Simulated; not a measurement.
# Co(0001) / 2 layers hBN / Co(0001): current against voltage

How does Co(0001) / 2 layers hBN / Co(0001) conduct as the bias rises, and where does the voltage fall?

Calculated with an electronic-structure code; plane-wave DFT, PBE+D3(BJ), PAW files, collinear spin; relaxation of a short slab with its lowest layers held; PAW set soft_1, in the first sound run; inputs show where later runs differ.

## 1. The structure

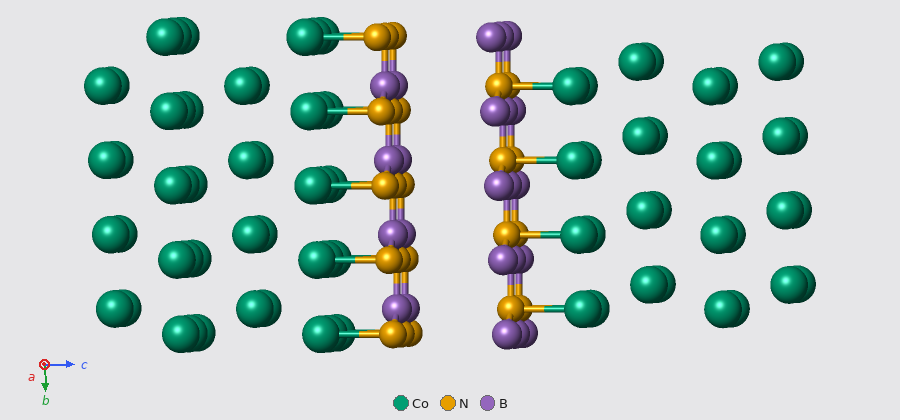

Start, viewed from the side, with the c axis across the page; cobalt teal, nitrogen orange, boron purple. 2×4×1 cells are drawn. Bonds to atoms that aren't drawn are left out. Some periodic images of atoms are drawn too.

The cell holds 12 atoms: 8 Co, 2 N and 2 B. Its edges and angles: a = 2.505 Å, b = 2.505 Å, c = 34.798 Å, α = 90.0°, β = 90.0°, γ = 120.0°. It derives from BN and Co. Vacuum lies along c.

## 2. Relaxing the junction's middle

The distances at the junction aren't known in advance. A short slab of four layers a side finds them cheaply; its lowest layers are held. D3(BJ) dispersion is added in case the barrier binds weakly; it also acts between the metal's atoms, where it tends to overbind.

Input file input.yaml:

```yaml
crystal:
  lattice:
    - [2.5054, 0.0, 0.0]
    - [-1.2527, 2.1697400466, 0.0]
    - [0.0, 0.0, 34.7979]
  atoms:
    - { symbol: Co, position: [0.3333333333, 0.6666666667, 0.172424198], spin: 2.0 }
    - { symbol: Co, position: [0.0, 0.0, 0.2311820541], spin: 2.0 }
    - { symbol: Co, position: [0.3333333333, 0.6666666667, 0.2899399102], spin: 2.0 }
    - { symbol: Co, position: [0.0, 0.0, 0.3486977662], spin: 2.0 }
    - { symbol: "N", position: [0.0, 0.0, 0.4090462355] }
    - { symbol: B, position: [0.3333333333, 0.6666666667, 0.4090462355] }
    - { symbol: "N", position: [0.3333333333, 0.6666666667, 0.5047416654] }
    - { symbol: B, position: [0.0, 0.0, 0.5047416654] }
    - { symbol: Co, position: [0.3333333333, 0.6666666667, 0.5650901347], spin: 2.0 }
    - { symbol: Co, position: [0.6666666667, 0.3333333333, 0.6238479908], spin: 2.0 }
    - { symbol: Co, position: [0.3333333333, 0.6666666667, 0.6826058469], spin: 2.0 }
    - { symbol: Co, position: [0.6666666667, 0.3333333333, 0.741363703], spin: 2.0 }
magnetization:
  spin_polarized: true
kpoints:
  mp_grid: { grid: [12, 12, 1] }
hamiltonian:
  xc: pbe
  dispersion: d3bj
  pseudopotentials: { kind: paw, paw: { folder: soft_1 } }
scf:
  occupations: { method: fermi_dirac, width: 0.1 }
relax:
  f_tol: 0.03
  max_steps: 80
  constraints: [{ sites: [0, 1] }]
output:
  write_potential: true
  write_density: true
  volumetric_format: npy
```

On the command line:

```bash
dft run input.yaml --threads 4 --pin off --max-ram 15360MiB --backend cpu --events-out ev --progress --plain --runs-dir out
```

Numbers of over 12 decimals in the logs are rounded to 6 here.

Output:

```text
Engine: dft, aarch64-unknown-linux-gnu
Pseudopotentials: kind: paw
Pseudopotential: Co, paw, valence charge 17, recommended cutoff 420 eV (normal), soft_1/Co.paw
Pseudopotential: N, paw, valence charge 5, recommended cutoff 420 eV (normal), soft_1/N.paw
Pseudopotential: B, paw, valence charge 3, recommended cutoff 420 eV (normal), soft_1/B.paw
Functional definition: PBE
  parameter kappa = 0.804
  parameter beta = 0.066725
  exchange = pbe_x(kappa = kappa, mu = beta*pi^2/3)
  correlation = pbe_c(beta = beta)
Crystal: 12 atoms, lattice volume = 189.164 Å³
Basis set: ecut = 420 eV, 3687 PW (Γ), exchange–correlation on 36×36×480 points (8 copies of the dense FFT grid, shifted against one another)
Bands: 101, of which v1, the nominal top of the filled ones, is band 76 counted from 1 (75 counted from 0)
Symmetry: 6 space group operations
Space group: P3m1 (ITA 156), of the structure as read, at distance tolerance 5.7e-5 Å
Magnetic group: BNS 156.49 (UNI 1279), of the structure as read, at distance tolerance 5.7e-5 Å
k-points: 19 of 144 (time reversal used)
Non-local potential: Co, projectors of the file, l = 0: 3, l = 1: 2, l = 2: 3, l = 3: 1
Non-local potential: N, projectors of the file, l = 0: 2, l = 1: 2, l = 2: 1
Non-local potential: B, projectors of the file, l = 0: 2, l = 1: 2, l = 2: 1
PAW form: soft (Blöchl's): semilocal exchange-correlation on the pseudo side does not see the compensation charge
PAW one-centre angular grid: Co, 590 points (default); XC on 64 Gauss nodes
PAW one-centre angular grid: N, 110 points (default); XC on 64 Gauss nodes
PAW one-centre angular grid: B, 110 points (default); XC on 64 Gauss nodes
Initial density: superposition of atomic densities (neutral atoms: chi_scale 0, normalization atom)
Starting moments: Σ|m| = 16 μB on 8 of 12 sites
Initial wavefunctions: pseudopotential atomic-orbital guess
Functional: x = pbe(κ = 0.804, μ = 0.219515), c = pbe(β = 0.066725)
SCF iter   1: F=—  HF=-42093.848476 eV  |F-HF|=—  |Δ(HF+E_count)|=         —  Δρ=5.25e-2 (↑3.70e-2 ↓5.25e-2)  dr2=1.65e1  dr2_m=4.88e-1  M=14.617 μB ∫|m|=15.357 μB  β_m=0.30  ethr=3.10e-3  ⟨swp⟩=7.1  Hψ=16154  notcnv=0  defer=134
Mixer restart at iter 1: flushing history
preconditioner: auto → LDOS  [metal: Δε(μ)=0.033 eV  Ē_g=8.989 eV  σ=0.100 eV  W_gap=0.08  n_scr=28 (ndim 8)  ℏωp=25.3 eV  f_vac=0.339  D(μ)=7.81/eV (n_scr^D=30)]
spin=Collinear: LDOS preconditioning applied to the charge; magnetization (m = ρ↑ − ρ↓) channel mixes plain (no charge-response kernel on spin).
SCF iter   2: F=—  HF=-42090.242520 eV  |F-HF|=—  |Δ(HF+E_count)|=    3.61e0  Δρ=2.72e-2 (↑2.72e-2 ↓1.99e-2)  dr2=2.97e0  dr2_m=2.82e-1  M=14.416 μB ∫|m|=15.352 μB  β_m=0.36  ethr=3.10e-3  ⟨swp⟩=3.0  Hψ=6983  notcnv=0  defer=322
SCF iter   3: F=—  HF=-42092.557252 eV  |F-HF|=—  |Δ(HF+E_count)|=    2.31e0  Δρ=1.18e-2 (↑1.18e-2 ↓1.02e-2)  dr2=5.04e-1  dr2_m=7.81e-2  M=14.153 μB ∫|m|=15.289 μB  β_m=0.44  ethr=1.95e-3  ⟨swp⟩=2.7  Hψ=6371  notcnv=0  defer=334
SCF iter   4: F=—  HF=-42094.108662 eV  |F-HF|=—  |Δ(HF+E_count)|=    1.55e0  Δρ=8.14e-3 (↑7.65e-3 ↓8.14e-3)  dr2=2.63e-1  dr2_m=1.63e-2  M=13.818 μB ∫|m|=15.164 μB  β_m=0.56  ethr=3.32e-4  ⟨swp⟩=2.1  Hψ=6372  notcnv=0  defer=347
SCF iter   5: F=—  HF=-42094.657294 eV  |F-HF|=—  |Δ(HF+E_count)|=         —  Δρ=8.12e-3 (↑3.42e-3 ↓8.12e-3)  dr2=1.02e-1  dr2_m=5.34e-2  M=13.363 μB ∫|m|=14.828 μB  β_m=0.56  ethr=1.73e-4  ⟨swp⟩=2.0  Hψ=6050  notcnv=0  defer=353
SCF iter   6: F=—  HF=-42094.689446 eV  |F-HF|=—  |Δ(HF+E_count)|=   3.22e-2  Δρ=4.16e-3 (↑2.05e-3 ↓4.16e-3)  dr2=2.24e-2  dr2_m=1.50e-2  M=13.309 μB ∫|m|=14.790 μB  β_m=0.78  ethr=6.74e-5  ⟨swp⟩=1.3  Hψ=4208  notcnv=0  defer=353
SCF iter   7: F=—  HF=-42094.707339 eV  |F-HF|=—  |Δ(HF+E_count)|=   1.79e-2  Δρ=1.39e-3 (↑1.31e-3 ↓1.39e-3)  dr2=1.72e-2  dr2_m=4.98e-4  M=13.237 μB ∫|m|=14.740 μB  β_m=0.63  ethr=1.47e-5  ⟨swp⟩=2.3  Hψ=6458  notcnv=0  defer=356
SCF iter   8: F=—  HF=-42094.705939 eV  |F-HF|=—  |Δ(HF+E_count)|=   1.40e-3  Δρ=3.90e-4 (↑3.90e-4 ↓2.74e-4)  dr2=9.67e-4  dr2_m=2.35e-5  M=13.232 μB ∫|m|=14.740 μB  β_m=0.61  ethr=1.13e-5  ⟨swp⟩=2.1  Hψ=5550  notcnv=0  defer=355
SCF iter   9: F=—  HF=-42094.705924 eV  |F-HF|=—  |Δ(HF+E_count)|=   1.46e-5  Δρ=1.42e-4 (↑1.42e-4 ↓9.07e-5)  dr2=1.44e-4  dr2_m=1.09e-5  M=13.224 μB ∫|m|=14.734 μB  β_m=0.60  ethr=6.36e-7  ⟨swp⟩=2.9  Hψ=6063  notcnv=0  defer=355
SCF iter  10: F=—  HF=-42094.705927 eV  |F-HF|=—  |Δ(HF+E_count)|=   3.14e-6  Δρ=1.11e-4 (↑4.43e-5 ↓1.11e-4)  dr2=2.75e-5  dr2_m=5.07e-6  M=13.223 μB ∫|m|=14.733 μB  β_m=0.58  ethr=9.44e-8  ⟨swp⟩=2.0  Hψ=5134  notcnv=0  defer=355
SCF iter  11: F=—  HF=-42094.705927 eV  |F-HF|=—  |Δ(HF+E_count)|=   6.14e-7  Δρ=2.06e-5 (↑1.86e-5 ↓2.06e-5)  dr2=1.65e-6  dr2_m=2.00e-7  M=13.222 μB ∫|m|=14.733 μB  β_m=0.60  ethr=1.81e-8  ⟨swp⟩=2.1  Hψ=5251  notcnv=0  defer=355
SCF iter  12: F=-42094.705922 eV  HF=-42094.705928 eV  |F-HF|=6.01e-6  |Δ(HF+E_count)|=   9.52e-7  Δρ=3.25e-5 (↑1.48e-5 ↓3.25e-5)  dr2=6.59e-6  dr2_m=2.37e-7  M=13.222 μB ∫|m|=14.733 μB  ethr=1.09e-9  ⟨swp⟩=9.5  Hψ=31467  notcnv=0
SCF 1 converged in 12 iterations: F = -42094.705922 eV  dr2 = 6.59e-6
  greatest PAW one-centre occupation: 1.001 electrons in one spin orbital (limit 2), on the Co atom at site 8 (counted from 0), in its partial waves of l = 1
relax step   1: F+E_penalty+E_count = -42094.70592162 eV  Δ(F+E_penalty+E_count) = +0.000e0 eV  max|allowed force component| = 1.332e0 eV/Å  Δτ_max = 0.0000 Å  (12 SCF iters, dr2 threshold 2.25e-5 eV, accepted)
Initial density: handed on by an earlier stage of this run
Starting moments: Σ|m| = 16 μB on 8 of 12 sites; this step starts from the density that it was given
Initial wavefunctions: those handed on with the density
iter 1 solved again at ethr=9.44e-4 eV; its pass at ethr=3.10e-3 eV (dr2=1.43e0 eV) is discarded
SCF iter   1: F=—  HF=-42094.994686 eV  |F-HF|=—  |Δ(HF+E_count)|=         —  Δρ=9.14e-3 (↑9.14e-3 ↓7.98e-3)  dr2=1.41e0  dr2_m=4.89e-2  M=13.159 μB ∫|m|=14.632 μB  β_m=0.30  ethr=9.44e-4  ⟨swp⟩=1.1  Hψ=16222  notcnv=0  defer=306
preconditioner: auto → LDOS  [metal: Δε(μ)=0.003 eV  Ē_g=8.772 eV  σ=0.100 eV  W_gap=0.01  n_scr=28 (ndim 8)  ℏωp=25.3 eV  f_vac=0.372  D(μ)=7.98/eV (n_scr^D=30)]
spin=Collinear: LDOS preconditioning applied to the charge; magnetization (m = ρ↑ − ρ↓) channel mixes plain (no charge-response kernel on spin).
SCF iter   2: F=—  HF=-42094.933729 eV  |F-HF|=—  |Δ(HF+E_count)|=   6.10e-2  Δρ=5.66e-3 (↑5.66e-3 ↓5.05e-3)  dr2=3.51e-1  dr2_m=1.85e-2  M=13.148 μB ∫|m|=14.629 μB  β_m=0.45  ethr=9.25e-4  ⟨swp⟩=2.0  Hψ=4196  notcnv=0  defer=352
[...]
spin=Collinear: LDOS preconditioning applied to the charge; magnetization (m = ρ↑ − ρ↓) channel mixes plain (no charge-response kernel on spin).
SCF iter   2: F=—  HF=-42095.020414 eV  |F-HF|=—  |Δ(HF+E_count)|=   4.34e-3  Δρ=6.13e-4 (↑6.13e-4 ↓5.79e-4)  dr2=5.24e-3  dr2_m=1.44e-4  M=13.006 μB ∫|m|=14.450 μB  β_m=0.43  ethr=1.85e-5  ⟨swp⟩=2.2  Hψ=6152  notcnv=0  defer=357
SCF iter   3: F=—  HF=-42095.019503 eV  |F-HF|=—  |Δ(HF+E_count)|=   9.12e-4  Δρ=4.64e-4 (↑4.64e-4 ↓3.76e-4)  dr2=4.72e-4  dr2_m=8.45e-5  M=13.005 μB ∫|m|=14.449 μB  β_m=0.49  ethr=3.45e-6  ⟨swp⟩=2.8  Hψ=5392  notcnv=0  defer=356
SCF iter   4: F=—  HF=-42095.019642 eV  |F-HF|=—  |Δ(HF+E_count)|=   1.39e-4  Δρ=2.25e-4 (↑1.53e-4 ↓2.25e-4)  dr2=1.72e-4  dr2_m=2.66e-5  M=13.002 μB ∫|m|=14.446 μB  β_m=0.51  ethr=3.10e-7  ⟨swp⟩=2.4  Hψ=5750  notcnv=0  defer=356
SCF iter   5: F=—  HF=-42095.019664 eV  |F-HF|=—  |Δ(HF+E_count)|=   2.23e-5  Δρ=1.03e-4 (↑1.03e-4 ↓7.46e-5)  dr2=2.49e-5  dr2_m=1.09e-5  M=13.002 μB ∫|m|=14.445 μB  β_m=0.63  ethr=1.13e-7  ⟨swp⟩=2.1  Hψ=5255  notcnv=0  defer=356
SCF iter   6: F=—  HF=-42095.019673 eV  |F-HF|=—  |Δ(HF+E_count)|=   9.27e-6  Δρ=5.94e-5 (↑5.94e-5 ↓2.57e-5)  dr2=1.69e-5  dr2_m=1.86e-6  M=13.001 μB ∫|m|=14.444 μB  β_m=0.59  ethr=1.64e-8  ⟨swp⟩=2.9  Hψ=7047  notcnv=0  defer=356
SCF iter   7: F=—  HF=-42095.019672 eV  |F-HF|=—  |Δ(HF+E_count)|=   1.17e-6  Δρ=1.67e-5 (↑1.56e-5 ↓1.67e-5)  dr2=6.44e-7  dr2_m=3.02e-7  M=13.001 μB ∫|m|=14.444 μB  β_m=0.64  ethr=1.11e-8  ⟨swp⟩=2.0  Hψ=5124  notcnv=0  defer=356
SCF iter   8: F=—  HF=-42095.019672 eV  |F-HF|=—  |Δ(HF+E_count)|=   1.99e-7  Δρ=1.24e-5 (↑1.24e-5 ↓7.33e-6)  dr2=7.55e-7  dr2_m=1.00e-7  M=13.001 μB ∫|m|=14.444 μB  β_m=0.60  ethr=4.24e-10  ⟨swp⟩=2.6  Hψ=6765  notcnv=0  defer=356
SCF iter   9: F=—  HF=-42095.019672 eV  |F-HF|=—  |Δ(HF+E_count)|=   3.64e-8  Δρ=7.11e-6 (↑7.11e-6 ↓5.04e-6)  dr2=1.23e-7  dr2_m=4.36e-8  M=13.001 μB ∫|m|=14.444 μB  β_m=0.64  ethr=4.24e-10  ⟨swp⟩=2.0  Hψ=5045  notcnv=0  defer=356
SCF iter  10: F=—  HF=-42095.019673 eV  |F-HF|=—  |Δ(HF+E_count)|=   3.07e-8  Δρ=3.08e-6 (↑3.08e-6 ↓2.87e-6)  dr2=3.93e-8  dr2_m=9.84e-9  M=13.001 μB ∫|m|=14.443 μB  β_m=0.61  ethr=8.11e-11  ⟨swp⟩=2.5  Hψ=6757  notcnv=0  defer=356
SCF iter  11: F=-42095.019672 eV  HF=-42095.019673 eV  |F-HF|=3.60e-8  |Δ(HF+E_count)|=   1.27e-8  Δρ=1.81e-6 (↑1.36e-6 ↓1.81e-6)  dr2=3.90e-8  dr2_m=8.18e-10  M=13.001 μB ∫|m|=14.443 μB  ethr=2.59e-11  ⟨swp⟩=7.7  Hψ=26267  notcnv=0
SCF 6 converged in 11 iterations: F = -42095.019672 eV  dr2 = 3.90e-8
relax step   6: F+E_penalty+E_count = -42095.01967249 eV  Δ(F+E_penalty+E_count) = -5.860e-4 eV  max|allowed force component| = 2.970e-2 eV/Å  Δτ_max = 0.0325 Å  (11 SCF iters, accepted)
NSCF: frozen V_eff on 19 k-points
the band table was solved once a step of the walk had ended and its energy, with any forces and stress, was formed, with the checks that follow a solve (20973 applications of the Hamiltonian). They found nothing against the state; the energy, forces and stress were not computed again (output.eigenvalues in the input reference)
WARN: The output density's exchange-correlation potential varies sharply where the density is thin. Do not read a vacuum level from v_tot or v_xc, or from such a field of the output density. On a cell that repeats whose density bears no net charge and no dipole along the vacuum's axis use v_es (v_loc + v_h of the components); under efield.dipole_correction with no amplitude use v_es + v_field, which holds any externa [...]
an SCF from antiferromagnetic starting moments (-2.00, -2.00, -2.00, -2.00, 0.00, 0.00, 0.00, 0.00, 2.00, 2.00, 2.00, 2.00 Bohr magnetons, atom by atom) was not made, so that it is not known whether that order lies lower: the deck asks for what bars it, or types moments that do (magnetization.spin_polarized, in the input reference, names some of the keys), or the run goes by scf.lower_state_search: light, the default, which as a rule tries one only behind a close that has lost an order of both signs, or on which an open d or half-filled 4f shell of a PAW file has lost a moment that was set nearer to Hund's than to what is left; [rest of the remark cut]
SCF converged after 11 iterations
Magnetization: 13.0005 μB (82.5003 up, 69.4997 down)
Absolute magnetization: 14.4582 μB (∫|ρ↑−ρ↓|, with the PAW one-centre terms)
Spin contamination: 0.2847 ħ² per cell (⟨S²⟩ above its minimum at these occupations)
Per-site moments (μB) at R_I (Å): [(1.806267, 1.033141), (1.735374, 1.018059), (1.686726, 0.992701), (1.576605, 0.869950), (0.00619707, 0.598770), (-0.0097405, 0.598770), (0.00883052, 0.598755), (-0.00918503, 0.598755), (1.588605, 0.870682), (1.686852, 0.992726), (1.721870, 0.997619), (1.776126, 0.997619)]
Free energy (F): -42095.019672 eV
Harris-Foulkes:  -42095.019673 eV  (|F-HF|=3.60e-8)
Internal energy: -42094.767819 eV  (E = F + TS)
E sigma→0 (E₀):  -42094.893746 eV
Entropy (-TS):   -0.251854 eV (-20.988 meV/atom)
Fermi energy:    8.269568 eV
--- Per-component energies (eV) ---
  E_band       = -3400.065685
  E_kinetic    = 2700.847857
  E_local      = -307481.559566  (includes V_loc(G=0)·N_el)
  E_nonlocal   = 3566.364032
  E_hartree    = 151738.883313
  E_xc         = -921.127581
  E_vxc        = -1175.728554  (∫ρ·V_xc dr)
  E_paw        = -12990.197318  (= ΣΔE_a)
  E_vpaw       = -4487.753460  (= ΣTr[D̂ρ^β])
  E_aug_tail   = 0.001531  (compensation charges beyond the density's cutoff)
  E_ewald      = 121295.563954
  E_disp       = -3.544040  (pairwise vdW)
  E_smearing   = -0.251854  (= −TS)
  E_closure    = 0.000000  (closes the sum)
  Σ components = -42095.019672   (vs F -42095.019672, Δ=0.00e0)
--- Forces (eV/Å), atoms counted from 1 ---
  atom   1  Co     0.00000000    -0.00000000     0.57043453
  atom   2  Co    -0.00000000     0.00000000    -0.57566780
  atom   3  Co     0.00000000    -0.00000000    -0.00355761
  atom   4  Co     0.00000000     0.00000000    -0.00543768
  atom   5  N      0.00000000    -0.00000000     0.02969971
  atom   6  B      0.00000000     0.00000000    -0.00913049
  atom   7  N      0.00000000     0.00000000    -0.01937167
  atom   8  B      0.00000000    -0.00000000     0.00054694
  atom   9  Co     0.00000000    -0.00000000     0.01024726
  atom  10  Co     0.00000000    -0.00000000     0.00252111
  atom  11  Co     0.00000000     0.00000000     0.00113328
  atom  12  Co     0.00000000     0.00000000    -0.00139696
  max |Σ_I F_I| component: 2.06e-5 eV/Å
--- Band table (eV; the first three rows and the last of 38) ---
  k-point 0 ↑: bands = [... 72 lower, 6.4347, 6.4347, 6.8559, 6.8559, 6.8597, 6.8597, 7.1975, 7.1975, ... 21 higher]
  k-point 1 ↑: bands = [... 72 lower, 6.3991, 6.4059, 6.7114, 6.7787, 6.8317, 6.8377, 6.9974, 7.0205, ... 21 higher]
  k-point 2 ↑: bands = [... 72 lower, 6.4271, 6.4503, 6.4799, 6.5502, 6.7937, 6.8089, 7.0651, 7.0954, ... 21 higher]
  k-point 18 ↓: bands = [... 72 lower, 9.0116, 9.1172, 9.2261, 9.2386, 9.2486, 9.2687, 9.4132, 9.4305, ... 21 higher]
--- Relaxed structure (6 steps of the walk, 6 accepted, 0 SCFs on fresh bases) ---
  F+E_penalty+E_count = -42095.01967249 eV   max|allowed force component| = 2.970e-2 eV/Å
  atoms:
    - { symbol: Co, position: [0.333333, 0.666667, 0.172424198] }
    - { symbol: Co, position: [-1.2335811382928865e-17, -2.1587669922548894e-17, 0.2311820541] }
    - { symbol: Co, position: [0.333333, 0.666667, 0.288648] }
    - { symbol: Co, position: [-2.0844733493555163e-17, -2.158766992254885e-17, 0.343919] }
    - { symbol: N, position: [-2.038578649034148e-17, -2.1587669922548826e-17, 0.404525] }
    - { symbol: B, position: [0.333333, 0.666667, 0.401042] }
    - { symbol: N, position: [0.333333, 0.666667, 0.491522] }
    - { symbol: B, position: [-2.9694748141554225e-17, -2.1587669922549054e-17, 0.494992] }
    - { symbol: Co, position: [0.333333, 0.666667, 0.552179] }
    - { symbol: Co, position: [0.666667, 0.333333, 0.607452] }
    - { symbol: Co, position: [0.333333, 0.666667, 0.665312] }
    - { symbol: Co, position: [0.666667, 0.333333, 0.721011] }
```

Run time: 5.1 min. Hardware: 4 threads of Arm Neoverse N1, shared host; peak memory 1.1 GiB.

The steps of the relaxation:

| step | energy less that of the first step (eV) | largest force component (eV/Å) |
| --- | --- | --- |
| 1 | 0.0000 | 1.3316 |
| 2 | -0.2338 | 0.5122 |
| 3 | -0.2986 | 0.1033 |
| 4 | -0.3085 | 0.0852 |
| 5 | -0.3132 | 0.0377 |
| 6 | -0.3138 | 0.0297 |

The run keeps the 6 symmetry operations that it works with, so distortions that break them were not tested.

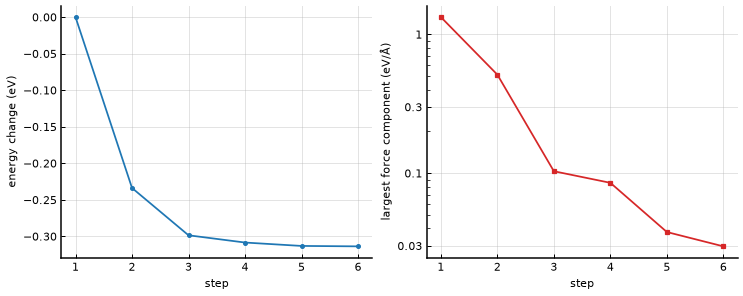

Energy and largest force along the relaxation.

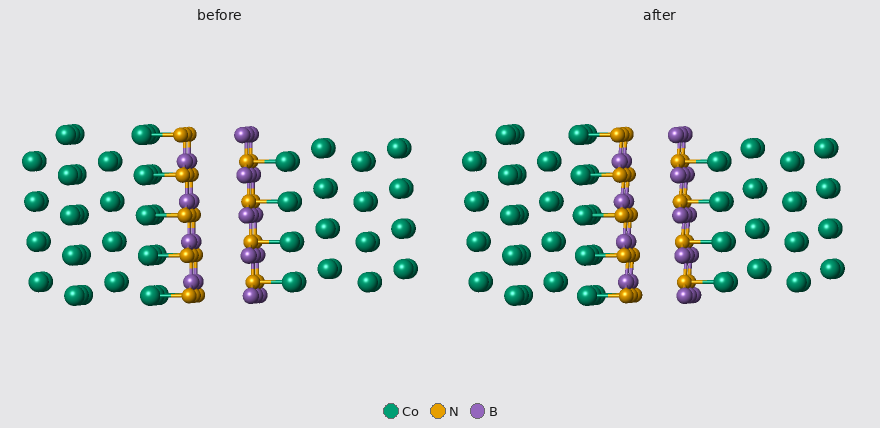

Before and after, at one scale. Bonds to atoms that aren't drawn are left out.

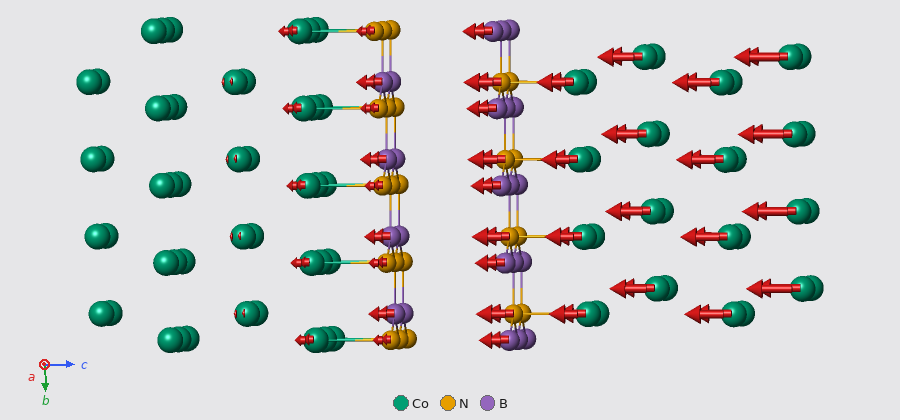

Displacements in the relaxation, exaggerated; the longest in the cell stands for 0.71 Å. Bonds to atoms that aren't drawn are left out. 2×4×1 cells are drawn. Some periodic images of atoms are drawn too.

The atoms that moved most (Å):

| atom | dx | dy | dz | length |
| --- | --- | --- | --- | --- |
| Co12 | 0.000 | 0.000 | -0.708 | 0.708 |
| Co11 | 0.000 | 0.000 | -0.602 | 0.602 |
| Co10 | 0.000 | 0.000 | -0.571 | 0.571 |
| N7 | 0.000 | 0.000 | -0.460 | 0.460 |
| Co9 | 0.000 | 0.000 | -0.449 | 0.449 |
| B8 | 0.000 | 0.000 | -0.339 | 0.339 |
| B6 | 0.000 | 0.000 | -0.279 | 0.279 |
| Co4 | 0.000 | 0.000 | -0.166 | 0.166 |

Numbers from this step:

```
free energy             : -42095.0197 eV
energy at zero smearing : -42094.8937 eV
Fermi energy            : 8.270 eV
magnetization           : 13.00 μB
absolute magnetization  : 14.46 μB
```

The largest force component on a free atom ends at 0.030 eV/Å, under the tolerance of 0.03, after 6 steps.

(Continued in part 2 of 3.)

[Logs are printed without paths, hosts, clocks, repeated set-up lines and the standing remarks that a program may print on its own settings, such as how far it seeks lower states.]

[Hosts, paths, dates, database ids (printed as entryN), source tags and the programs' standing remarks are cut or masked in the printed files.]
